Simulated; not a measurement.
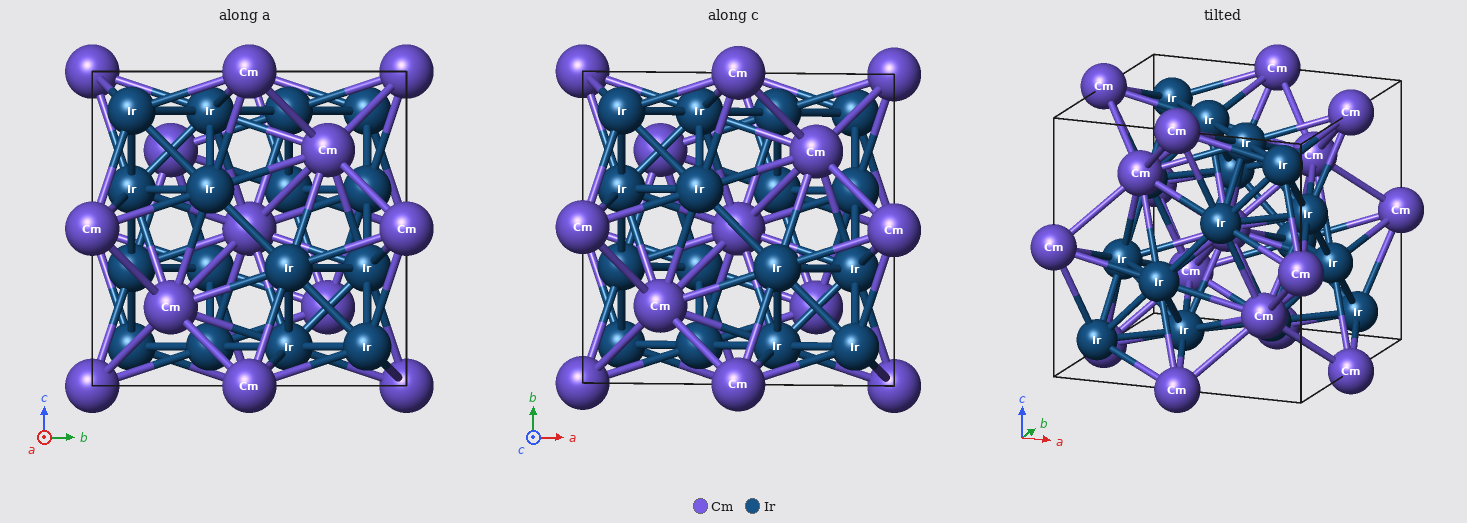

Crystal structure, ball-and-stick style, seen along the a axis, along the c axis and slightly off an axis. Thin lines show the drawn cell (a repeat of the simulation cell), with boundary atoms drawn in all their periodic places.

Cell parameters: a = 7.626 Å, b = 7.626 Å, c = 7.626 Å, α = 90.00°, β = 90.00°, γ = 90.57°.

The composition is CmIr₂.

**Give the coordination environment of Cm.**

Twelve Ir and four Cm (about 3.2 Å to Ir, 3.3 Å to Cm).

**Describe the connectivity.**

The bonds build a three-dimensional framework.

**Which symmetric structure lies closest to this one?**

Strictly the space group is Imma (No. 74, within 0.01 Å). It is a distorted form of a face-centred cubic structure, space group Fd-3m (No. 227) within 0.25 Å: cubic Laves phase (C15, MgCu₂ type).

The initial geometry was a structure type known for this compound. The cell was then strained or its atoms displaced on purpose. It was run through an electronic-structure code as a DFT input.

A run of the PBE single point behind this (6 atoms in its input) took 38 s of wall time on 4 threads of Arm Neoverse V2, with a peak memory of 1.2 GiB. The host was shared, and the program was a development build.
